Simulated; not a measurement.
BNH4Cl2O: molecular dynamics (part 1 of 3)

- system: BNH4Cl2O
- method: RKS PBE-D4/def2-SVP

It belongs to a series of runs on one base structure; here: dynamics from the highest image of the converged band. Figures and captions count atoms from 1; the log counts them from 0 in places.

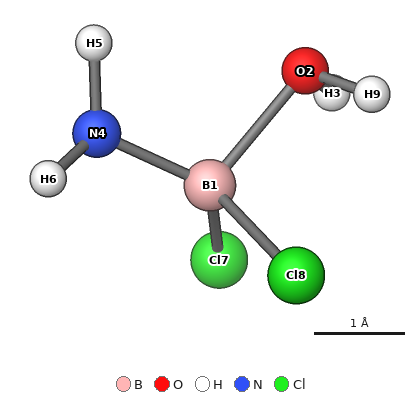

**Figure 1.** The input geometry (ball-and-stick view, seen at a tilt; atoms are numbered from 1 in the order of the input). Bond lengths as drawn: B–Cl 1.88 to 1.89 Å, B–N 1.44 Å, B–O 1.68 Å, H–N 1.02 Å and H–O 0.99 Å.

The input:
```yaml
crystal:
  periodic: [false, false, false]
  atoms:
    - { symbol: B, position_ang: [0.082553, 0.548614, -0.032074] }
    - { symbol: O, position_ang: [0.067705, -0.191339, 1.479658] }
    - { symbol: H, position_ang: [-0.878888, -0.485931, 1.497081] }
    - { symbol: "N", position_ang: [1.181929, -0.023959, -0.77411] }
    - { symbol: H, position_ang: [1.813804, -0.654028, -0.279751] }
    - { symbol: H, position_ang: [1.694275, 0.595831, -1.401913] }
    - { symbol: Cl, position_ang: [-1.678114, 0.128222, -0.569343] }
    - { symbol: Cl, position_ang: [0.182657, 2.359374, 0.449218] }
    - { symbol: H, position_ang: [0.10838, 0.607918, 2.060732] }
basis:
  gaussian: { orbitals: def2-SVP }
hamiltonian:
  xc: pbe
  dispersion: d4
md:
  timestep: 0.5
  n_steps: 200
  ensemble: nve
  temperature: 300.0
  initial_velocities: maxwell_boltzmann
  seed: 8499
```

Machine: 2 threads of Arm Neoverse V1, 24 GiB of memory available, shared host.

Launch command:
```bash
dft run input.yaml --threads 2 --pin off --max-ram 3072MiB --backend cpu --events-out ev --progress --plain --runs-dir out
```

Log:
```
Engine: dft, aarch64-unknown-linux-gnu
Functional definition: PBE
  parameter kappa = 0.804
  parameter beta = 0.06672455060314922
  exchange = pbe_x(kappa = kappa, mu = beta*pi^2/3)
  correlation = pbe_c(beta = beta)
1091 factors; their error is unknown
mean field evaluation 1: about -29291.2334 eV, gradient 7.0e1 eV
mean field evaluation 2: about -29240.2487 eV, gradient 1.4e2 eV
mean field evaluation 4: about -29300.3556 eV, gradient 1.5e1 eV
mean field evaluation 8: about -29300.7281 eV, gradient 1.1e-1 eV
mean field evaluation 16: about -29300.6814 eV, gradient 6.0e-4 eV
mean field -29300.68140521 eV, -1076.7801809263 hartree, gradient 1.4e-5 eV, S^2 0.000000; 0 other end points of the search recorded, 0 dependent functions left out
the calculation of the forces begins
reference -29300.68143633 eV, -1076.7801820699 hartree; 29, 29 occupied and 69, 69 virtual orbitals, 1091 factors
md step     0: t =     0.00 fs  T =   300.0 K  F+E_penalty+E_count = -29300.90277028 eV  E_kin = 0.271446 eV  conserved = -29300.63132428 eV  (30 SCF iters)
these checks for a lower state are left out or cut short: starts, cluster_reference, orbital_swaps, neighbouring_geometries, increment
1091 factors; their error is unknown
mean field -29300.67234687 eV, -1076.7798480383 hartree, gradient 2.3e-5 eV, S^2 0.000000; 0 other end points of the search recorded, 0 dependent functions left out
the calculation of the forces begins
reference -29300.67237795 eV, -1076.7798491806 hartree; 29, 29 occupied and 69, 69 virtual orbitals, 1091 factors
md step     1: t =     0.50 fs  T =   290.1 K  F+E_penalty+E_count = -29300.89371773 eV  E_kin = 0.262507 eV  conserved = -29300.63121087 eV  (29 SCF iters, 3 dispersion substeps)
[... from here on the SCF iterations and repeated set-up lines of each step are left out, up to the last step ...]
md step     2: t =     1.00 fs  T =   262.6 K  F+E_penalty+E_count = -29300.86826083 eV  E_kin = 0.237617 eV  conserved = -29300.63064360 eV  (28 SCF iters, 3 dispersion substeps)
md step     3: t =     1.50 fs  T =   227.3 K  F+E_penalty+E_count = -29300.83548970 eV  E_kin = 0.205635 eV  conserved = -29300.62985486 eV  (28 SCF iters, 3 dispersion substeps)
md step     4: t =     2.00 fs  T =   197.1 K  F+E_penalty+E_count = -29300.80759953 eV  E_kin = 0.178302 eV  conserved = -29300.62929754 eV  (29 SCF iters, 3 dispersion substeps)
md step     5: t =     2.50 fs  T =   181.0 K  F+E_penalty+E_count = -29300.79311539 eV  E_kin = 0.163801 eV  conserved = -29300.62931446 eV  (29 SCF iters, 3 dispersion substeps)
md step     6: t =     3.00 fs  T =   179.1 K  F+E_penalty+E_count = -29300.79187724 eV  E_kin = 0.162046 eV  conserved = -29300.62983077 eV  (29 SCF iters, 3 dispersion substeps)
md step     7: t =     3.50 fs  T =   183.1 K  F+E_penalty+E_count = -29300.79608883 eV  E_kin = 0.165652 eV  conserved = -29300.63043698 eV  (29 SCF iters, 3 dispersion substeps)
md step     8: t =     4.00 fs  T =   183.0 K  F+E_penalty+E_count = -29300.79629621 eV  E_kin = 0.165541 eV  conserved = -29300.63075508 eV  (29 SCF iters, 3 dispersion substeps)
md step     9: t =     4.50 fs  T =   172.9 K  F+E_penalty+E_count = -29300.78714046 eV  E_kin = 0.156467 eV  conserved = -29300.63067373 eV  (30 SCF iters, 3 dispersion substeps)
md step    10: t =     5.00 fs  T =   153.6 K  F+E_penalty+E_count = -29300.76932223 eV  E_kin = 0.139013 eV  conserved = -29300.63030895 eV  (31 SCF iters, 3 dispersion substeps)
md step    11: t =     5.50 fs  T =   130.7 K  F+E_penalty+E_count = -29300.74808044 eV  E_kin = 0.118228 eV  conserved = -29300.62985240 eV  (30 SCF iters, 3 dispersion substeps)
md step    12: t =     6.00 fs  T =   111.5 K  F+E_penalty+E_count = -29300.73032353 eV  E_kin = 0.100860 eV  conserved = -29300.62946394 eV  (31 SCF iters, 3 dispersion substeps)
md step    13: t =     6.50 fs  T =   102.6 K  F+E_penalty+E_count = -29300.72208333 eV  E_kin = 0.092843 eV  conserved = -29300.62924011 eV  (31 SCF iters, 3 dispersion substeps)
md step    14: t =     7.00 fs  T =   107.9 K  F+E_penalty+E_count = -29300.72688810 eV  E_kin = 0.097665 eV  conserved = -29300.62922357 eV  (30 SCF iters, 3 dispersion substeps)
md step    15: t =     7.50 fs  T =   127.7 K  F+E_penalty+E_count = -29300.74500053 eV  E_kin = 0.115582 eV  conserved = -29300.62941880 eV  (29 SCF iters, 3 dispersion substeps)
md step    16: t =     8.00 fs  T =   158.6 K  F+E_penalty+E_count = -29300.77331732 eV  E_kin = 0.143519 eV  conserved = -29300.62979867 eV  (29 SCF iters, 3 dispersion substeps)
md step    17: t =     8.50 fs  T =   194.0 K  F+E_penalty+E_count = -29300.80583962 eV  E_kin = 0.175542 eV  conserved = -29300.63029780 eV  (30 SCF iters, 3 dispersion substeps)
md step    18: t =     9.00 fs  T =   225.5 K  F+E_penalty+E_count = -29300.83479904 eV  E_kin = 0.204000 eV  conserved = -29300.63079932 eV  (30 SCF iters, 3 dispersion substeps)
md step    19: t =     9.50 fs  T =   244.8 K  F+E_penalty+E_count = -29300.85259348 eV  E_kin = 0.221460 eV  conserved = -29300.63113374 eV  (30 SCF iters, 3 dispersion substeps)
md step    20: t =    10.00 fs  T =   246.8 K  F+E_penalty+E_count = -29300.85446102 eV  E_kin = 0.223339 eV  conserved = -29300.63112215 eV  (28 SCF iters, 3 dispersion substeps)
md step    21: t =    10.50 fs  T =   232.6 K  F+E_penalty+E_count = -29300.84112457 eV  E_kin = 0.210434 eV  conserved = -29300.63069085 eV  (28 SCF iters, 3 dispersion substeps)
md step    22: t =    11.00 fs  T =   209.6 K  F+E_penalty+E_count = -29300.81966376 eV  E_kin = 0.189659 eV  conserved = -29300.63000514 eV  (29 SCF iters, 3 dispersion substeps)
md step    23: t =    11.50 fs  T =   189.3 K  F+E_penalty+E_count = -29300.80076052 eV  E_kin = 0.171296 eV  conserved = -29300.62946455 eV  (29 SCF iters, 3 dispersion substeps)
md step    24: t =    12.00 fs  T =   180.4 K  F+E_penalty+E_count = -29300.79266270 eV  E_kin = 0.163229 eV  conserved = -29300.62943377 eV  (28 SCF iters, 3 dispersion substeps)
md step    25: t =    12.50 fs  T =   183.4 K  F+E_penalty+E_count = -29300.79584839 eV  E_kin = 0.165933 eV  conserved = -29300.62991547 eV  (28 SCF iters, 3 dispersion substeps)
md step    26: t =    13.00 fs  T =   190.6 K  F+E_penalty+E_count = -29300.80299412 eV  E_kin = 0.172450 eV  conserved = -29300.63054433 eV  (29 SCF iters, 3 dispersion substeps)
md step    27: t =    13.50 fs  T =   191.6 K  F+E_penalty+E_count = -29300.80431472 eV  E_kin = 0.173398 eV  conserved = -29300.63091697 eV  (30 SCF iters, 3 dispersion substeps)
md step    28: t =    14.00 fs  T =   179.9 K  F+E_penalty+E_count = -29300.79364380 eV  E_kin = 0.162771 eV  conserved = -29300.63087304 eV  (29 SCF iters, 3 dispersion substeps)
md step    29: t =    14.50 fs  T =   155.4 K  F+E_penalty+E_count = -29300.77110318 eV  E_kin = 0.140600 eV  conserved = -29300.63050331 eV  (29 SCF iters, 3 dispersion substeps)
md step    30: t =    15.00 fs  T =   123.8 K  F+E_penalty+E_count = -29300.74197810 eV  E_kin = 0.111974 eV  conserved = -29300.63000414 eV  (28 SCF iters, 3 dispersion substeps)
md step    31: t =    15.50 fs  T =    93.1 K  F+E_penalty+E_count = -29300.71380889 eV  E_kin = 0.084257 eV  conserved = -29300.62955235 eV  (29 SCF iters, 3 dispersion substeps)
md step    32: t =    16.00 fs  T =    71.1 K  F+E_penalty+E_count = -29300.69360107 eV  E_kin = 0.064342 eV  conserved = -29300.62925938 eV  (30 SCF iters, 3 dispersion substeps)
md step    33: t =    16.50 fs  T =    62.8 K  F+E_penalty+E_count = -29300.68597117 eV  E_kin = 0.056796 eV  conserved = -29300.62917502 eV  (29 SCF iters, 3 dispersion substeps)
md step    34: t =    17.00 fs  T =    69.6 K  F+E_penalty+E_count = -29300.69226656 eV  E_kin = 0.062962 eV  conserved = -29300.62930459 eV  (29 SCF iters, 3 dispersion substeps)
md step    35: t =    17.50 fs  T =    89.3 K  F+E_penalty+E_count = -29300.71044314 eV  E_kin = 0.080824 eV  conserved = -29300.62961955 eV  (30 SCF iters, 3 dispersion substeps)
md step    36: t =    18.00 fs  T =   116.6 K  F+E_penalty+E_count = -29300.73554753 eV  E_kin = 0.105491 eV  conserved = -29300.63005637 eV  (29 SCF iters, 3 dispersion substeps)
md step    37: t =    18.50 fs  T =   144.0 K  F+E_penalty+E_count = -29300.76080375 eV  E_kin = 0.130296 eV  conserved = -29300.63050802 eV  (29 SCF iters, 3 dispersion substeps)
md step    38: t =    19.00 fs  T =   164.2 K  F+E_penalty+E_count = -29300.77938941 eV  E_kin = 0.148566 eV  conserved = -29300.63082319 eV  (28 SCF iters, 3 dispersion substeps)
md step    39: t =    19.50 fs  T =   172.4 K  F+E_penalty+E_count = -29300.78683284 eV  E_kin = 0.155992 eV  conserved = -29300.63084096 eV  (30 SCF iters, 3 dispersion substeps)
md step    40: t =    20.00 fs  T =   169.0 K  F+E_penalty+E_count = -29300.78339776 eV  E_kin = 0.152908 eV  conserved = -29300.63048952 eV  (28 SCF iters, 3 dispersion substeps)
md step    41: t =    20.50 fs  T =   160.3 K  F+E_penalty+E_count = -29300.77493885 eV  E_kin = 0.145026 eV  conserved = -29300.62991240 eV  (29 SCF iters, 3 dispersion substeps)
md step    42: t =    21.00 fs  T =   155.8 K  F+E_penalty+E_count = -29300.77047946 eV  E_kin = 0.141003 eV  conserved = -29300.62947634 eV  (28 SCF iters, 3 dispersion substeps)
md step    43: t =    21.50 fs  T =   162.6 K  F+E_penalty+E_count = -29300.77665908 eV  E_kin = 0.147131 eV  conserved = -29300.62952767 eV  (28 SCF iters, 3 dispersion substeps)
md step    44: t =    22.00 fs  T =   179.7 K  F+E_penalty+E_count = -29300.79269348 eV  E_kin = 0.162626 eV  conserved = -29300.63006753 eV  (28 SCF iters, 3 dispersion substeps)
md step    45: t =    22.50 fs  T =   198.6 K  F+E_penalty+E_count = -29300.81039220 eV  E_kin = 0.179661 eV  conserved = -29300.63073118 eV  (28 SCF iters, 3 dispersion substeps)
md step    46: t =    23.00 fs  T =   208.2 K  F+E_penalty+E_count = -29300.81949201 eV  E_kin = 0.188379 eV  conserved = -29300.63111350 eV  (28 SCF iters, 3 dispersion substeps)
md step    47: t =    23.50 fs  T =   201.9 K  F+E_penalty+E_count = -29300.81374239 eV  E_kin = 0.182684 eV  conserved = -29300.63105838 eV  (28 SCF iters, 3 dispersion substeps)
md step    48: t =    24.00 fs  T =   179.9 K  F+E_penalty+E_count = -29300.79348835 eV  E_kin = 0.162819 eV  conserved = -29300.63066954 eV  (29 SCF iters, 3 dispersion substeps)
md step    49: t =    24.50 fs  T =   148.3 K  F+E_penalty+E_count = -29300.76434874 eV  E_kin = 0.134193 eV  conserved = -29300.63015525 eV  (29 SCF iters, 3 dispersion substeps)
md step    50: t =    25.00 fs  T =   115.4 K  F+E_penalty+E_count = -29300.73412906 eV  E_kin = 0.104433 eV  conserved = -29300.62969557 eV  (30 SCF iters, 3 dispersion substeps)
md step    51: t =    25.50 fs  T =    89.1 K  F+E_penalty+E_count = -29300.70997986 eV  E_kin = 0.080583 eV  conserved = -29300.62939683 eV  (30 SCF iters, 3 dispersion substeps)
md step    52: t =    26.00 fs  T =    74.4 K  F+E_penalty+E_count = -29300.69661995 eV  E_kin = 0.067319 eV  conserved = -29300.62930046 eV  (29 SCF iters, 3 dispersion substeps)
md step    53: t =    26.50 fs  T =    73.1 K  F+E_penalty+E_count = -29300.69559068 eV  E_kin = 0.066186 eV  conserved = -29300.62940489 eV  (29 SCF iters, 3 dispersion substeps)
md step    54: t =    27.00 fs  T =    83.5 K  F+E_penalty+E_count = -29300.70524924 eV  E_kin = 0.075571 eV  conserved = -29300.62967844 eV  (30 SCF iters, 3 dispersion substeps)
md step    55: t =    27.50 fs  T =   100.8 K  F+E_penalty+E_count = -29300.72130592 eV  E_kin = 0.091247 eV  conserved = -29300.63005863 eV  (30 SCF iters, 3 dispersion substeps)
md step    56: t =    28.00 fs  T =   118.8 K  F+E_penalty+E_count = -29300.73789875 eV  E_kin = 0.107456 eV  conserved = -29300.63044256 eV  (30 SCF iters, 3 dispersion substeps)
md step    57: t =    28.50 fs  T =   131.1 K  F+E_penalty+E_count = -29300.74930278 eV  E_kin = 0.118617 eV  conserved = -29300.63068591 eV  (30 SCF iters, 3 dispersion substeps)
md step    58: t =    29.00 fs  T =   134.4 K  F+E_penalty+E_count = -29300.75220841 eV  E_kin = 0.121569 eV  conserved = -29300.63063907 eV  (30 SCF iters, 3 dispersion substeps)
md step    59: t =    29.50 fs  T =   130.0 K  F+E_penalty+E_count = -29300.74790754 eV  E_kin = 0.117657 eV  conserved = -29300.63025038 eV  (29 SCF iters, 3 dispersion substeps)
md step    60: t =    30.00 fs  T =   125.0 K  F+E_penalty+E_count = -29300.74282021 eV  E_kin = 0.113130 eV  conserved = -29300.62969052 eV  (29 SCF iters, 3 dispersion substeps)
md step    61: t =    30.50 fs  T =   128.6 K  F+E_penalty+E_count = -29300.74566473 eV  E_kin = 0.116325 eV  conserved = -29300.62934005 eV  (29 SCF iters, 3 dispersion substeps)
md step    62: t =    31.00 fs  T =   146.1 K  F+E_penalty+E_count = -29300.76172406 eV  E_kin = 0.132205 eV  conserved = -29300.62951877 eV  (28 SCF iters, 3 dispersion substeps)
md step    63: t =    31.50 fs  T =   174.7 K  F+E_penalty+E_count = -29300.78822513 eV  E_kin = 0.158058 eV  conserved = -29300.63016677 eV  (28 SCF iters, 3 dispersion substeps)
md step    64: t =    32.00 fs  T =   203.8 K  F+E_penalty+E_count = -29300.81526341 eV  E_kin = 0.184391 eV  conserved = -29300.63087283 eV  (28 SCF iters, 3 dispersion substeps)
md step    65: t =    32.50 fs  T =   221.7 K  F+E_penalty+E_count = -29300.83183921 eV  E_kin = 0.200604 eV  conserved = -29300.63123549 eV  (28 SCF iters, 3 dispersion substeps)
md step    66: t =    33.00 fs  T =   221.9 K  F+E_penalty+E_count = -29300.83193230 eV  E_kin = 0.200797 eV  conserved = -29300.63113550 eV  (28 SCF iters, 3 dispersion substeps)
md step    67: t =    33.50 fs  T =   205.4 K  F+E_penalty+E_count = -29300.81655445 eV  E_kin = 0.185842 eV  conserved = -29300.63071221 eV  (29 SCF iters, 3 dispersion substeps)
md step    68: t =    34.00 fs  T =   178.7 K  F+E_penalty+E_count = -29300.79187371 eV  E_kin = 0.161683 eV  conserved = -29300.63019059 eV  (28 SCF iters, 3 dispersion substeps)
md step    69: t =    34.50 fs  T =   150.4 K  F+E_penalty+E_count = -29300.76583527 eV  E_kin = 0.136084 eV  conserved = -29300.62975106 eV  (28 SCF iters, 3 dispersion substeps)
md step    70: t =    35.00 fs  T =   128.0 K  F+E_penalty+E_count = -29300.74528651 eV  E_kin = 0.115794 eV  conserved = -29300.62949225 eV  (29 SCF iters, 3 dispersion substeps)
md step    71: t =    35.50 fs  T =   115.9 K  F+E_penalty+E_count = -29300.73430952 eV  E_kin = 0.104864 eV  conserved = -29300.62944562 eV  (28 SCF iters, 3 dispersion substeps)
md step    72: t =    36.00 fs  T =   115.0 K  F+E_penalty+E_count = -29300.73363423 eV  E_kin = 0.104035 eV  conserved = -29300.62959932 eV  (30 SCF iters, 3 dispersion substeps)
md step    73: t =    36.50 fs  T =   122.6 K  F+E_penalty+E_count = -29300.74081319 eV  E_kin = 0.110905 eV  conserved = -29300.62990803 eV  (29 SCF iters, 3 dispersion substeps)
md step    74: t =    37.00 fs  T =   133.4 K  F+E_penalty+E_count = -29300.75099809 eV  E_kin = 0.120709 eV  conserved = -29300.63028885 eV  (30 SCF iters, 3 dispersion substeps)
md step    75: t =    37.50 fs  T =   141.2 K  F+E_penalty+E_count = -29300.75835149 eV  E_kin = 0.127739 eV  conserved = -29300.63061277 eV  (30 SCF iters, 3 dispersion substeps)
md step    76: t =    38.00 fs  T =   140.8 K  F+E_penalty+E_count = -29300.75815176 eV  E_kin = 0.127434 eV  conserved = -29300.63071813 eV  (30 SCF iters, 3 dispersion substeps)
md step    77: t =    38.50 fs  T =   131.3 K  F+E_penalty+E_count = -29300.74929609 eV  E_kin = 0.118822 eV  conserved = -29300.63047409 eV  (29 SCF iters, 3 dispersion substeps)
md step    78: t =    39.00 fs  T =   117.4 K  F+E_penalty+E_count = -29300.73612740 eV  E_kin = 0.106220 eV  conserved = -29300.62990693 eV  (29 SCF iters, 3 dispersion substeps)
md step    79: t =    39.50 fs  T =   108.8 K  F+E_penalty+E_count = -29300.72773930 eV  E_kin = 0.098444 eV  conserved = -29300.62929527 eV  (30 SCF iters, 3 dispersion substeps)
md step    80: t =    40.00 fs  T =   115.5 K  F+E_penalty+E_count = -29300.73357396 eV  E_kin = 0.104515 eV  conserved = -29300.62905878 eV  (28 SCF iters, 3 dispersion substeps)
md step    81: t =    40.50 fs  T =   141.2 K  F+E_penalty+E_count = -29300.75718388 eV  E_kin = 0.127765 eV  conserved = -29300.62941912 eV  (28 SCF iters, 3 dispersion substeps)
md step    82: t =    41.00 fs  T =   180.0 K  F+E_penalty+E_count = -29300.79304883 eV  E_kin = 0.162882 eV  conserved = -29300.63016703 eV  (28 SCF iters, 3 dispersion substeps)
md step    83: t =    41.50 fs  T =   219.7 K  F+E_penalty+E_count = -29300.82965254 eV  E_kin = 0.198809 eV  conserved = -29300.63084388 eV  (28 SCF iters, 3 dispersion substeps)
md step    84: t =    42.00 fs  T =   248.8 K  F+E_penalty+E_count = -29300.85627094 eV  E_kin = 0.225147 eV  conserved = -29300.63112437 eV  (29 SCF iters, 3 dispersion substeps)
md step    85: t =    42.50 fs  T =   262.0 K  F+E_penalty+E_count = -29300.86801292 eV  E_kin = 0.237025 eV  conserved = -29300.63098797 eV  (28 SCF iters, 3 dispersion substeps)
md step    86: t =    43.00 fs  T =   260.6 K  F+E_penalty+E_count = -29300.86643185 eV  E_kin = 0.235819 eV  conserved = -29300.63061292 eV  (28 SCF iters, 3 dispersion substeps)
```

The PBE-D4/def2-SVP dynamics run behind this (9 atoms in its input) took 5.7 min (wall time) on 2 threads of Arm Neoverse V1. The machine was shared, so the time is rough. The program was a development build.
